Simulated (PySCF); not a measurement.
# F3Ga (SMILES [F][Ga]([F])[F]): what the fields show

The calculation's input:

```
{"job": {"kind": "sp", "xc": "wB97X", "basis": "ma-def2-TZVP", "d3": "d3bj", "grid": 2}, "charge": 0, "multiplicity": 1}
F     -0.943599     1.455075    -0.028435
Ga     0.005481     0.002828    -0.010661
F      1.736305     0.096323     0.072993
F     -0.778167    -1.544092    -0.078773
```

Launched as:

```sh
OMP_NUM_THREADS=1 python redox_run.py task.json out
```

Geometry: PBE0-D3(BJ)/ma-def2-SVP.

Method: DFT single point, gas phase, functional wB97X (PySCF).

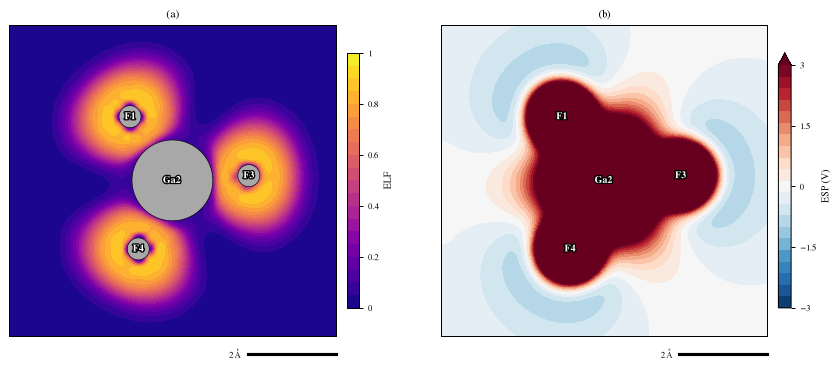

Figure 1. (a) ELF; (b) molecular electrostatic potential on the molecular plane. Grey discs cover the atomic cores in the ELF map.

> What does the map show?

Atoms in the plane: F and Ga. Ga–F (1.73 Å): the ELF peaks at about 0.80 in the valence shell of F, 0.5 Å from its nucleus, and is about 0.15 at the midpoint. The ELF also peaks beside F4, F3 and F1, away from the bonds: lone-pair regions. In this plane, outside the dense part of the molecule, the potential is most negative (−0.8 V) near F1, F3 and F4.

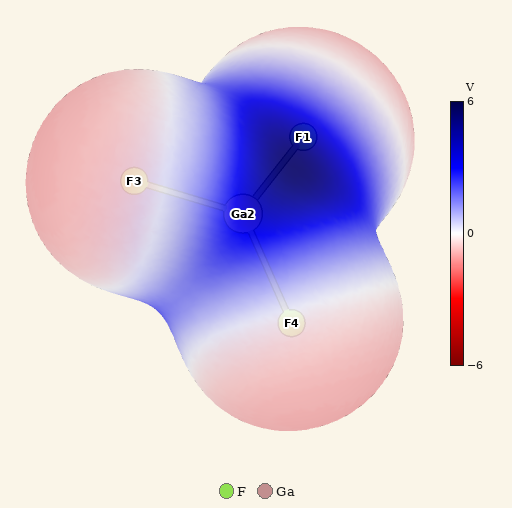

Figure 2. The molecular electrostatic potential painted on the density surface at 0.002 e/bohr³, seen at a tilt; red is negative and blue positive.

> Which sites attract a positive test charge, and which a negative one?

A positive charge is drawn to the negative regions and a negative charge to the positive ones. The most negative region (about −0.8 V, or −18 kcal/mol for a unit charge) lies over F1, F3 and F4, the most positive (about +5.3 V, or +122 kcal/mol for a unit charge) over Ga2.

The PySCF run behind this (4 atoms in its input) took 5.6 s (wall time) on one thread of Intel Xeon Platinum 8375C, with a peak memory of 0.57 GiB. The host was shared, so the time is rough.
